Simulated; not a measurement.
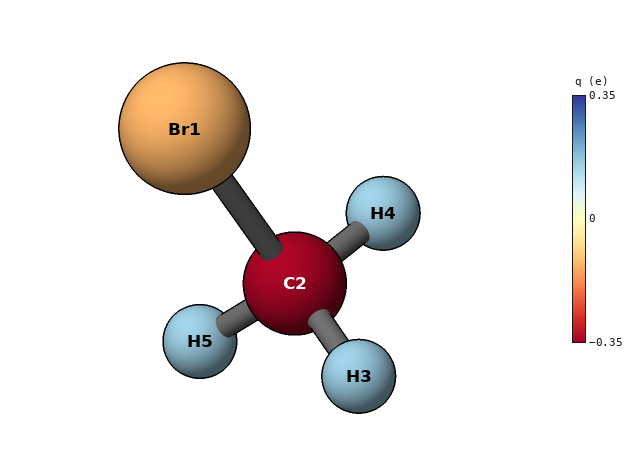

Atoms are coloured by their Mulliken charges. The geometry was computed by an optimisation with PBE0-D4/def2-TZVP. Properties computed with RKS PBE0-D4/def2-TZVP.

List the Mulliken charges.

| atom | value (e) |
| --- | --- |
| Br1 | −0.13 |
| C2 | −0.34 |
| H3 | 0.16 |
| H4 | 0.16 |
| H5 | 0.16 |

Mulliken values depend strongly on the basis set and can even reverse the polarity of a bond.

The PBE0-D4/def2-TZVP relaxation behind this (5 atoms in its input) took 12 s of wall time on one NVIDIA H100 GPU, with 4 threads (processor not recorded). The GPU was shared with other jobs. The program was a development build.
